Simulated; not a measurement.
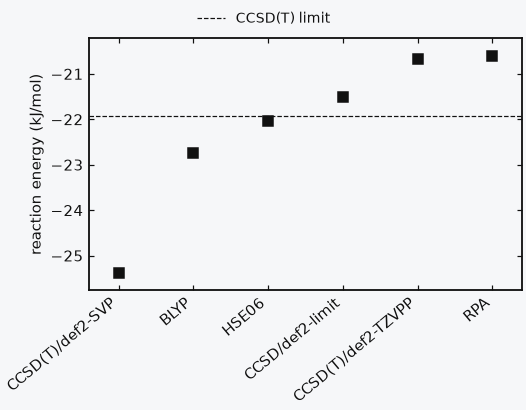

Electronic reaction energy of GaBSiH₆S (B[S][GaH][SiH3]) + SiH₄S ([SiH3]S) → GaSi₂H₇S ([SiH3][S][GaH][SiH3]) + BH₃S (BS) (SMILES in brackets) at several levels (functionals in def2-TZVPP unless a basis is named), isolated molecules at PBE0-D4 triple-zeta geometries, minima by their frequencies, no zero-point or thermal terms. The line is frozen-core CCSD(T) at the basis limit (MP2 extrapolated from triple and quadruple zeta, plus CCSD(T) less MP2 in a smaller set). RPA holds a correlation term that converges slowly with the basis, so part of the distance to the limit is basis error. The distance of CCSD(T)/def2-SVP and CCSD(T)/def2-TZVPP to the limit includes basis error.

Which level comes closest to the line (CCSD(T) limit), and which misses most?

Closest HSE06 (−22.0 kJ/mol), against −21.9 kJ/mol; farthest CCSD(T)/def2-SVP (−25.4 kJ/mol).

Give the values.

```tsv
level	kJ/mol	less CCSD(T) limit
CCSD(T)/def2-SVP	−25.4	−3.5
BLYP	−22.7	−0.8
HSE06	−22.0	−0.1
CCSD/def2-limit	−21.5	0.4
CCSD(T)/def2-TZVPP	−20.7	1.2
RPA	−20.6	1.3
CCSD(T) limit	−21.9	0.0
```

Caveats: no scalar relativity up to krypton; outer-core shells are correlated without core-valence functions, which makes the correlated values less sure; one conformer of each flexible molecule.
